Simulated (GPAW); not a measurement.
# Eigenchannels: Cu chain with a Na atom on top of one atom

The transmission of a Cu chain with a Na atom on top of one atom is taken apart here into eigenchannels, independent ways through the junction (PBE in GPAW, DZP basis). They are numbered by size at each energy, so that one number can stand for different waves at different energies. At some energies further channels pass something, which are left out here. The atoms stand where they were built, without relaxation. Both spins are treated alike.

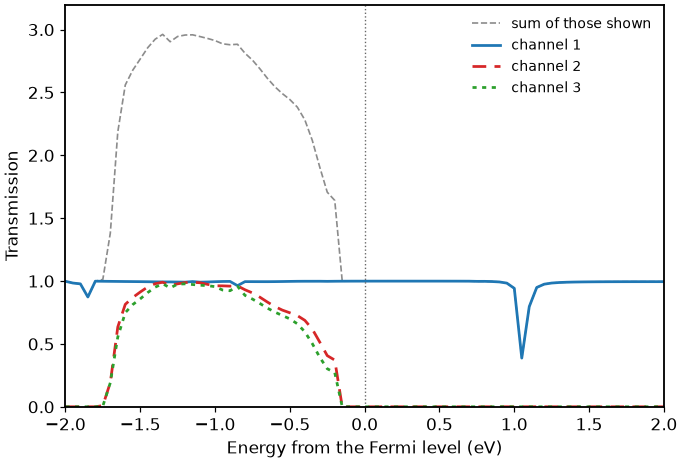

At the Fermi level channel 1, channel 2 and channel 3 pass 1.00, 0.00 and 0.00 of an electron wave for each spin; at low temperature practically all the current takes one of them. In this window channel 2 passes more than a tenth only between −1.70 and −0.20 eV. The leads are straight, evenly spaced chains, which a free chain of such atoms needn't be.

Unless a measurement is named, the values are calculated.

Cost of the run (GPAW, transmission, PBE, LCAO, NaCu11, 12 atoms, k-mesh 1×1×3, basis dzp, transverse mesh 1×1): 34 s of wall time on 1 thread of Arm Neoverse V2, shared host.
